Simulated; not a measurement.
## Molecular dynamics of AlH3SF2 (part 1 of 3)

The run: molecular dynamics of AlH3SF2. Method and program: RKS r2SCANh-D4/def2-SVP.

It belongs to a series of runs on one base structure; here: dynamics from the highest image of the converged band. Figures and captions count atoms from 1; the log counts them from 0 in places.

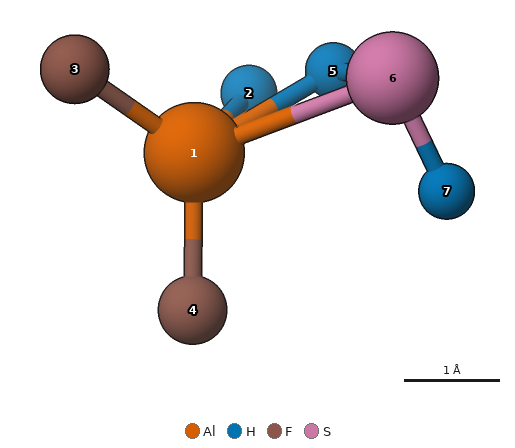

*The input geometry (ball-and-stick view, seen at a tilt; atoms are numbered from 1 in the order of the input). Sticks mark near contacts.*

### The input
```yaml
crystal:
  periodic: [false, false, false]
  atoms:
    - { symbol: Al, position_ang: [-0.538582, 0.550598, 0.227982] }
    - { symbol: H, position_ang: [0.334251, 0.86255, -1.181285] }
    - { symbol: F, position_ang: [-0.44956, 1.788393, 1.321095] }
    - { symbol: F, position_ang: [-1.9685, -0.223175, -0.091157] }
    - { symbol: H, position_ang: [0.973788, 0.009537, -0.683011] }
    - { symbol: S, position_ang: [1.185204, -1.024673, 0.529317] }
    - { symbol: H, position_ang: [0.463399, -1.963227, -0.12294] }
basis:
  gaussian: { orbitals: def2-SVP }
hamiltonian:
  xc: r2scanh
  dispersion: d4
md:
  timestep: 0.5
  n_steps: 200
  ensemble: nve
  temperature: 100.0
  initial_velocities: maxwell_boltzmann
  seed: 11202
```

Command:
```bash
dft run input.yaml --threads 2 --pin off --max-ram 3072MiB --backend cpu --events-out ev --progress --plain --runs-dir out
```

### The program's output
```
Engine: dft, x86_64-unknown-linux-gnu
Functional definition: r2SCANh
  parameter a = 0.1
  parameter k0 = 0.174
  parameter k1 = 0.065
  parameter a1 = 4.9479
  exchange = (1 - a)*r2scan_x(k0 = k0, k1 = k1, a1 = a1) + a*exact_x
  correlation = r2scan_c
778 factors; integrals over basis functions are off by at most 3.2e-4 eV
mean field evaluation 1: about -22901.1241 eV, gradient 4.8e1 eV
mean field evaluation 2: about -22894.2565 eV, gradient 8.2e1 eV
mean field evaluation 4: about -22904.6684 eV, gradient 1.1e0 eV
mean field evaluation 8: about -22904.6781 eV, gradient 2.5e-2 eV
mean field -22904.67810555 eV, -841.7313950304 hartree, gradient 9.1e-6 eV, S^2 0.000000; 0 other end points of the search recorded, 0 dependent functions left out
the calculation of the forces begins
reference -22904.67811612 eV, -841.7313954190 hartree; 25, 25 occupied and 54, 54 virtual orbitals, 778 factors
md step     0: t =     0.00 fs  T =   100.0 K  F+E_penalty+E_count = -22904.71007864 eV  E_kin = 0.064630 eV  conserved = -22904.64544864 eV  (25 SCF iters)
these checks for a lower state are left out or cut short: starts, cluster_reference, orbital_swaps, neighbouring_geometries, increment
778 factors; integrals over basis functions are off by at most 3.2e-4 eV
mean field evaluation 16: about -22904.6709 eV, gradient 3.7e-1 eV
mean field -22904.67780702 eV, -841.7313840598 hartree, gradient 2.0e-5 eV, S^2 0.000000; 0 other end points of the search recorded, 0 dependent functions left out
the calculation of the forces begins
reference -22904.67781760 eV, -841.7313844485 hartree; 25, 25 occupied and 54, 54 virtual orbitals, 778 factors
md step     1: t =     0.50 fs  T =    99.5 K  F+E_penalty+E_count = -22904.70977361 eV  E_kin = 0.064326 eV  conserved = -22904.64544783 eV  (22 SCF iters)
[... from here on the SCF iterations and repeated set-up lines of each step are left out, up to the last step ...]
md step     2: t =     1.00 fs  T =    98.4 K  F+E_penalty+E_count = -22904.70902389 eV  E_kin = 0.063578 eV  conserved = -22904.64544599 eV  (22 SCF iters)
md step     3: t =     1.50 fs  T =    96.6 K  F+E_penalty+E_count = -22904.70786051 eV  E_kin = 0.062417 eV  conserved = -22904.64544310 eV  (22 SCF iters)
md step     4: t =     2.00 fs  T =    94.2 K  F+E_penalty+E_count = -22904.70633079 eV  E_kin = 0.060891 eV  conserved = -22904.64543936 eV  (22 SCF iters)
md step     5: t =     2.50 fs  T =    91.4 K  F+E_penalty+E_count = -22904.70449589 eV  E_kin = 0.059061 eV  conserved = -22904.64543492 eV  (22 SCF iters)
md step     6: t =     3.00 fs  T =    88.2 K  F+E_penalty+E_count = -22904.70242808 eV  E_kin = 0.056998 eV  conserved = -22904.64543004 eV  (22 SCF iters)
md step     7: t =     3.50 fs  T =    84.8 K  F+E_penalty+E_count = -22904.70020720 eV  E_kin = 0.054782 eV  conserved = -22904.64542489 eV  (22 SCF iters)
md step     8: t =     4.00 fs  T =    81.2 K  F+E_penalty+E_count = -22904.69791708 eV  E_kin = 0.052497 eV  conserved = -22904.64541986 eV  (23 SCF iters)
md step     9: t =     4.50 fs  T =    77.7 K  F+E_penalty+E_count = -22904.69564085 eV  E_kin = 0.050226 eV  conserved = -22904.64541498 eV  (23 SCF iters)
md step    10: t =     5.00 fs  T =    74.3 K  F+E_penalty+E_count = -22904.69345748 eV  E_kin = 0.048047 eV  conserved = -22904.64541061 eV  (23 SCF iters)
md step    11: t =     5.50 fs  T =    71.2 K  F+E_penalty+E_count = -22904.69143764 eV  E_kin = 0.046031 eV  conserved = -22904.64540691 eV  (23 SCF iters)
md step    12: t =     6.00 fs  T =    68.4 K  F+E_penalty+E_count = -22904.68964080 eV  E_kin = 0.044237 eV  conserved = -22904.64540403 eV  (23 SCF iters)
md step    13: t =     6.50 fs  T =    66.1 K  F+E_penalty+E_count = -22904.68811323 eV  E_kin = 0.042711 eV  conserved = -22904.64540203 eV  (23 SCF iters)
md step    14: t =     7.00 fs  T =    64.2 K  F+E_penalty+E_count = -22904.68688727 eV  E_kin = 0.041486 eV  conserved = -22904.64540085 eV  (23 SCF iters)
md step    15: t =     7.50 fs  T =    62.8 K  F+E_penalty+E_count = -22904.68598196 eV  E_kin = 0.040582 eV  conserved = -22904.64540039 eV  (23 SCF iters)
md step    16: t =     8.00 fs  T =    61.9 K  F+E_penalty+E_count = -22904.68540481 eV  E_kin = 0.040004 eV  conserved = -22904.64540049 eV  (23 SCF iters)
md step    17: t =     8.50 fs  T =    61.5 K  F+E_penalty+E_count = -22904.68515456 eV  E_kin = 0.039754 eV  conserved = -22904.64540103 eV  (23 SCF iters)
md step    18: t =     9.00 fs  T =    61.6 K  F+E_penalty+E_count = -22904.68522416 eV  E_kin = 0.039823 eV  conserved = -22904.64540166 eV  (23 SCF iters)
md step    19: t =     9.50 fs  T =    62.2 K  F+E_penalty+E_count = -22904.68560490 eV  E_kin = 0.040202 eV  conserved = -22904.64540249 eV  (23 SCF iters)
md step    20: t =    10.00 fs  T =    63.3 K  F+E_penalty+E_count = -22904.68628793 eV  E_kin = 0.040885 eV  conserved = -22904.64540283 eV  (23 SCF iters)
md step    21: t =    10.50 fs  T =    64.8 K  F+E_penalty+E_count = -22904.68726852 eV  E_kin = 0.041865 eV  conserved = -22904.64540304 eV  (25 SCF iters)
md step    22: t =    11.00 fs  T =    66.8 K  F+E_penalty+E_count = -22904.68854576 eV  E_kin = 0.043143 eV  conserved = -22904.64540298 eV  (23 SCF iters)
md step    23: t =    11.50 fs  T =    69.2 K  F+E_penalty+E_count = -22904.69012336 eV  E_kin = 0.044721 eV  conserved = -22904.64540262 eV  (23 SCF iters)
md step    24: t =    12.00 fs  T =    72.1 K  F+E_penalty+E_count = -22904.69200923 eV  E_kin = 0.046607 eV  conserved = -22904.64540233 eV  (23 SCF iters)
md step    25: t =    12.50 fs  T =    75.5 K  F+E_penalty+E_count = -22904.69421320 eV  E_kin = 0.048811 eV  conserved = -22904.64540210 eV  (23 SCF iters)
md step    26: t =    13.00 fs  T =    79.4 K  F+E_penalty+E_count = -22904.69674558 eV  E_kin = 0.051344 eV  conserved = -22904.64540199 eV  (23 SCF iters)
md step    27: t =    13.50 fs  T =    83.9 K  F+E_penalty+E_count = -22904.69961540 eV  E_kin = 0.054213 eV  conserved = -22904.64540229 eV  (23 SCF iters)
md step    28: t =    14.00 fs  T =    88.9 K  F+E_penalty+E_count = -22904.70282819 eV  E_kin = 0.057425 eV  conserved = -22904.64540292 eV  (25 SCF iters)
md step    29: t =    14.50 fs  T =    94.4 K  F+E_penalty+E_count = -22904.70638558 eV  E_kin = 0.060982 eV  conserved = -22904.64540392 eV  (25 SCF iters)
md step    30: t =    15.00 fs  T =   100.4 K  F+E_penalty+E_count = -22904.71028513 eV  E_kin = 0.064880 eV  conserved = -22904.64540524 eV  (25 SCF iters)
md step    31: t =    15.50 fs  T =   106.9 K  F+E_penalty+E_count = -22904.71452137 eV  E_kin = 0.069115 eV  conserved = -22904.64540670 eV  (25 SCF iters)
md step    32: t =    16.00 fs  T =   114.0 K  F+E_penalty+E_count = -22904.71908828 eV  E_kin = 0.073680 eV  conserved = -22904.64540805 eV  (24 SCF iters)
md step    33: t =    16.50 fs  T =   121.6 K  F+E_penalty+E_count = -22904.72398300 eV  E_kin = 0.078574 eV  conserved = -22904.64540897 eV  (25 SCF iters)
md step    34: t =    17.00 fs  T =   129.7 K  F+E_penalty+E_count = -22904.72921043 eV  E_kin = 0.083801 eV  conserved = -22904.64540910 eV  (25 SCF iters)
md step    35: t =    17.50 fs  T =   138.3 K  F+E_penalty+E_count = -22904.73478812 eV  E_kin = 0.089380 eV  conserved = -22904.64540810 eV  (25 SCF iters)
md step    36: t =    18.00 fs  T =   147.5 K  F+E_penalty+E_count = -22904.74075032 eV  E_kin = 0.095344 eV  conserved = -22904.64540593 eV  (25 SCF iters)
md step    37: t =    18.50 fs  T =   157.4 K  F+E_penalty+E_count = -22904.74714939 eV  E_kin = 0.101747 eV  conserved = -22904.64540255 eV  (25 SCF iters)
md step    38: t =    19.00 fs  T =   168.1 K  F+E_penalty+E_count = -22904.75405456 eV  E_kin = 0.108656 eV  conserved = -22904.64539822 eV  (25 SCF iters)
md step    39: t =    19.50 fs  T =   179.7 K  F+E_penalty+E_count = -22904.76154603 eV  E_kin = 0.116152 eV  conserved = -22904.64539364 eV  (25 SCF iters)
md step    40: t =    20.00 fs  T =   192.3 K  F+E_penalty+E_count = -22904.76970449 eV  E_kin = 0.124315 eV  conserved = -22904.64538964 eV  (25 SCF iters)
md step    41: t =    20.50 fs  T =   206.1 K  F+E_penalty+E_count = -22904.77859788 eV  E_kin = 0.133211 eV  conserved = -22904.64538705 eV  (25 SCF iters)
md step    42: t =    21.00 fs  T =   221.1 K  F+E_penalty+E_count = -22904.78826810 eV  E_kin = 0.142881 eV  conserved = -22904.64538669 eV  (26 SCF iters)
md step    43: t =    21.50 fs  T =   237.2 K  F+E_penalty+E_count = -22904.79872017 eV  E_kin = 0.153331 eV  conserved = -22904.64538894 eV  (25 SCF iters)
md step    44: t =    22.00 fs  T =   254.6 K  F+E_penalty+E_count = -22904.80991765 eV  E_kin = 0.164524 eV  conserved = -22904.64539352 eV  (25 SCF iters)
md step    45: t =    22.50 fs  T =   272.9 K  F+E_penalty+E_count = -22904.82178662 eV  E_kin = 0.176387 eV  conserved = -22904.64539967 eV  (25 SCF iters)
md step    46: t =    23.00 fs  T =   292.2 K  F+E_penalty+E_count = -22904.83422820 eV  E_kin = 0.188822 eV  conserved = -22904.64540645 eV  (25 SCF iters)
md step    47: t =    23.50 fs  T =   312.1 K  F+E_penalty+E_count = -22904.84713621 eV  E_kin = 0.201724 eV  conserved = -22904.64541258 eV  (25 SCF iters)
md step    48: t =    24.00 fs  T =   332.7 K  F+E_penalty+E_count = -22904.86041727 eV  E_kin = 0.215000 eV  conserved = -22904.64541696 eV  (25 SCF iters)
md step    49: t =    24.50 fs  T =   353.7 K  F+E_penalty+E_count = -22904.87400813 eV  E_kin = 0.228589 eV  conserved = -22904.64541890 eV  (25 SCF iters)
md step    50: t =    25.00 fs  T =   375.2 K  F+E_penalty+E_count = -22904.88788643 eV  E_kin = 0.242468 eV  conserved = -22904.64541843 eV  (25 SCF iters)
md step    51: t =    25.50 fs  T =   397.1 K  F+E_penalty+E_count = -22904.90207105 eV  E_kin = 0.256655 eV  conserved = -22904.64541616 eV  (25 SCF iters)
md step    52: t =    26.00 fs  T =   419.6 K  F+E_penalty+E_count = -22904.91661152 eV  E_kin = 0.271198 eV  conserved = -22904.64541338 eV  (25 SCF iters)
md step    53: t =    26.50 fs  T =   442.8 K  F+E_penalty+E_count = -22904.93156921 eV  E_kin = 0.286158 eV  conserved = -22904.64541128 eV  (25 SCF iters)
md step    54: t =    27.00 fs  T =   466.6 K  F+E_penalty+E_count = -22904.94699574 eV  E_kin = 0.301584 eV  conserved = -22904.64541136 eV  (25 SCF iters)
md step    55: t =    27.50 fs  T =   491.2 K  F+E_penalty+E_count = -22904.96290950 eV  E_kin = 0.317495 eV  conserved = -22904.64541483 eV  (25 SCF iters)
md step    56: t =    28.00 fs  T =   516.6 K  F+E_penalty+E_count = -22904.97927618 eV  E_kin = 0.333854 eV  conserved = -22904.64542227 eV  (25 SCF iters)
md step    57: t =    28.50 fs  T =   542.4 K  F+E_penalty+E_count = -22904.99599980 eV  E_kin = 0.350567 eV  conserved = -22904.64543288 eV  (25 SCF iters)
md step    58: t =    29.00 fs  T =   568.6 K  F+E_penalty+E_count = -22905.01293018 eV  E_kin = 0.367484 eV  conserved = -22904.64544583 eV  (25 SCF iters)
md step    59: t =    29.50 fs  T =   594.8 K  F+E_penalty+E_count = -22905.02987519 eV  E_kin = 0.384415 eV  conserved = -22904.64546016 eV  (25 SCF iters)
md step    60: t =    30.00 fs  T =   620.7 K  F+E_penalty+E_count = -22905.04662063 eV  E_kin = 0.401148 eV  conserved = -22904.64547297 eV  (25 SCF iters)
md step    61: t =    30.50 fs  T =   646.0 K  F+E_penalty+E_count = -22905.06296742 eV  E_kin = 0.417485 eV  conserved = -22904.64548276 eV  (25 SCF iters)
md step    62: t =    31.00 fs  T =   670.4 K  F+E_penalty+E_count = -22905.07875785 eV  E_kin = 0.433269 eV  conserved = -22904.64548892 eV  (25 SCF iters)
md step    63: t =    31.50 fs  T =   693.8 K  F+E_penalty+E_count = -22905.09388994 eV  E_kin = 0.448399 eV  conserved = -22904.64549058 eV  (25 SCF iters)
md step    64: t =    32.00 fs  T =   716.1 K  F+E_penalty+E_count = -22905.10832671 eV  E_kin = 0.462838 eV  conserved = -22904.64548880 eV  (25 SCF iters)
md step    65: t =    32.50 fs  T =   737.4 K  F+E_penalty+E_count = -22905.12208243 eV  E_kin = 0.476596 eV  conserved = -22904.64548614 eV  (24 SCF iters)
md step    66: t =    33.00 fs  T =   757.7 K  F+E_penalty+E_count = -22905.13518993 eV  E_kin = 0.489705 eV  conserved = -22904.64548463 eV  (24 SCF iters)
md step    67: t =    33.50 fs  T =   777.0 K  F+E_penalty+E_count = -22905.14766915 eV  E_kin = 0.502183 eV  conserved = -22904.64548621 eV  (24 SCF iters)
md step    68: t =    34.00 fs  T =   795.3 K  F+E_penalty+E_count = -22905.15949866 eV  E_kin = 0.514006 eV  conserved = -22904.64549230 eV  (24 SCF iters)
md step    69: t =    34.50 fs  T =   812.5 K  F+E_penalty+E_count = -22905.17059887 eV  E_kin = 0.525097 eV  conserved = -22904.64550221 eV  (24 SCF iters)
md step    70: t =    35.00 fs  T =   828.3 K  F+E_penalty+E_count = -22905.18084163 eV  E_kin = 0.535327 eV  conserved = -22904.64551447 eV  (25 SCF iters)
md step    71: t =    35.50 fs  T =   842.6 K  F+E_penalty+E_count = -22905.19007738 eV  E_kin = 0.544552 eV  conserved = -22904.64552576 eV  (25 SCF iters)
md step    72: t =    36.00 fs  T =   855.1 K  F+E_penalty+E_count = -22905.19817519 eV  E_kin = 0.552641 eV  conserved = -22904.64553409 eV  (25 SCF iters)
md step    73: t =    36.50 fs  T =   865.7 K  F+E_penalty+E_count = -22905.20505597 eV  E_kin = 0.559518 eV  conserved = -22904.64553753 eV  (25 SCF iters)
md step    74: t =    37.00 fs  T =   874.5 K  F+E_penalty+E_count = -22905.21071787 eV  E_kin = 0.565182 eV  conserved = -22904.64553569 eV  (25 SCF iters)
md step    75: t =    37.50 fs  T =   881.5 K  F+E_penalty+E_count = -22905.21524162 eV  E_kin = 0.569712 eV  conserved = -22904.64552920 eV  (25 SCF iters)
md step    76: t =    38.00 fs  T =   887.0 K  F+E_penalty+E_count = -22905.21877632 eV  E_kin = 0.573256 eV  conserved = -22904.64551984 eV  (25 SCF iters)
md step    77: t =    38.50 fs  T =   891.2 K  F+E_penalty+E_count = -22905.22150968 eV  E_kin = 0.576000 eV  conserved = -22904.64550969 eV  (25 SCF iters)
md step    78: t =    39.00 fs  T =   894.5 K  F+E_penalty+E_count = -22905.22363210 eV  E_kin = 0.578131 eV  conserved = -22904.64550105 eV  (25 SCF iters)
md step    79: t =    39.50 fs  T =   897.1 K  F+E_penalty+E_count = -22905.22530042 eV  E_kin = 0.579805 eV  conserved = -22904.64549539 eV  (25 SCF iters)
md step    80: t =    40.00 fs  T =   899.1 K  F+E_penalty+E_count = -22905.22660982 eV  E_kin = 0.581116 eV  conserved = -22904.64549399 eV  (25 SCF iters)
md step    81: t =    40.50 fs  T =   900.6 K  F+E_penalty+E_count = -22905.22757590 eV  E_kin = 0.582079 eV  conserved = -22904.64549699 eV  (25 SCF iters)
md step    82: t =    41.00 fs  T =   901.5 K  F+E_penalty+E_count = -22905.22813260 eV  E_kin = 0.582629 eV  conserved = -22904.64550323 eV  (25 SCF iters)
md step    83: t =    41.50 fs  T =   901.5 K  F+E_penalty+E_count = -22905.22814759 eV  E_kin = 0.582636 eV  conserved = -22904.64551157 eV  (25 SCF iters)
md step    84: t =    42.00 fs  T =   900.4 K  F+E_penalty+E_count = -22905.22744855 eV  E_kin = 0.581929 eV  conserved = -22904.64551967 eV  (25 SCF iters)
md step    85: t =    42.50 fs  T =   897.9 K  F+E_penalty+E_count = -22905.22586063 eV  E_kin = 0.580335 eV  conserved = -22904.64552514 eV  (25 SCF iters)
md step    86: t =    43.00 fs  T =   893.9 K  F+E_penalty+E_count = -22905.22324590 eV  E_kin = 0.577720 eV  conserved = -22904.64552594 eV  (24 SCF iters)
md step    87: t =    43.50 fs  T =   888.2 K  F+E_penalty+E_count = -22905.21953741 eV  E_kin = 0.574016 eV  conserved = -22904.64552104 eV  (25 SCF iters)
md step    88: t =    44.00 fs  T =   880.8 K  F+E_penalty+E_count = -22905.21475905 eV  E_kin = 0.569249 eV  conserved = -22904.64551051 eV  (24 SCF iters)
md step    89: t =    44.50 fs  T =   871.9 K  F+E_penalty+E_count = -22905.20902589 eV  E_kin = 0.563530 eV  conserved = -22904.64549597 eV  (25 SCF iters)
md step    90: t =    45.00 fs  T =   861.9 K  F+E_penalty+E_count = -22905.20252164 eV  E_kin = 0.557042 eV  conserved = -22904.64548006 eV  (25 SCF iters)
md step    91: t =    45.50 fs  T =   851.0 K  F+E_penalty+E_count = -22905.19546039 eV  E_kin = 0.549995 eV  conserved = -22904.64546573 eV  (25 SCF iters)
md step    92: t =    46.00 fs  T =   839.5 K  F+E_penalty+E_count = -22905.18804247 eV  E_kin = 0.542587 eV  conserved = -22904.64545552 eV  (25 SCF iters)
md step    93: t =    46.50 fs  T =   827.7 K  F+E_penalty+E_count = -22905.18041671 eV  E_kin = 0.534967 eV  conserved = -22904.64545014 eV  (25 SCF iters)
md step    94: t =    47.00 fs  T =   815.7 K  F+E_penalty+E_count = -22905.17266389 eV  E_kin = 0.527215 eV  conserved = -22904.64544925 eV  (25 SCF iters)
md step    95: t =    47.50 fs  T =   803.6 K  F+E_penalty+E_count = -22905.16480308 eV  E_kin = 0.519352 eV  conserved = -22904.64545123 eV  (25 SCF iters)
md step    96: t =    48.00 fs  T =   791.2 K  F+E_penalty+E_count = -22905.15681870 eV  E_kin = 0.511366 eV  conserved = -22904.64545313 eV  (25 SCF iters)
md step    97: t =    48.50 fs  T =   778.7 K  F+E_penalty+E_count = -22905.14870003 eV  E_kin = 0.503247 eV  conserved = -22904.64545271 eV  (25 SCF iters)
md step    98: t =    49.00 fs  T =   765.9 K  F+E_penalty+E_count = -22905.14047582 eV  E_kin = 0.495028 eV  conserved = -22904.64544824 eV  (24 SCF iters)
md step    99: t =    49.50 fs  T =   753.2 K  F+E_penalty+E_count = -22905.13223641 eV  E_kin = 0.486797 eV  conserved = -22904.64543976 eV  (25 SCF iters)
md step   100: t =    50.00 fs  T =   740.7 K  F+E_penalty+E_count = -22905.12413442 eV  E_kin = 0.478706 eV  conserved = -22904.64542825 eV  (25 SCF iters)
md step   101: t =    50.50 fs  T =   728.7 K  F+E_penalty+E_count = -22905.11636745 eV  E_kin = 0.470952 eV  conserved = -22904.64541572 eV  (25 SCF iters)
md step   102: t =    51.00 fs  T =   717.5 K  F+E_penalty+E_count = -22905.10914617 eV  E_kin = 0.463742 eV  conserved = -22904.64540440 eV  (25 SCF iters)
md step   103: t =    51.50 fs  T =   707.5 K  F+E_penalty+E_count = -22905.10265757 eV  E_kin = 0.457261 eV  conserved = -22904.64539648 eV  (25 SCF iters)
md step   104: t =    52.00 fs  T =   698.8 K  F+E_penalty+E_count = -22905.09703075 eV  E_kin = 0.451637 eV  conserved = -22904.64539352 eV  (24 SCF iters)
md step   105: t =    52.50 fs  T =   691.5 K  F+E_penalty+E_count = -22905.09231297 eV  E_kin = 0.446917 eV  conserved = -22904.64539606 eV  (25 SCF iters)
md step   106: t =    53.00 fs  T =   685.5 K  F+E_penalty+E_count = -22905.08846056 eV  E_kin = 0.443057 eV  conserved = -22904.64540369 eV  (25 SCF iters)
```

Cost: the r2SCANh-D4/def2-SVP dynamics run behind this (7 atoms in its input) took 4.7 min on 2 threads of Intel Xeon Platinum 8488C (Sapphire Rapids), with a peak memory of 0.19 GiB. The host was shared, and the program was a development build.
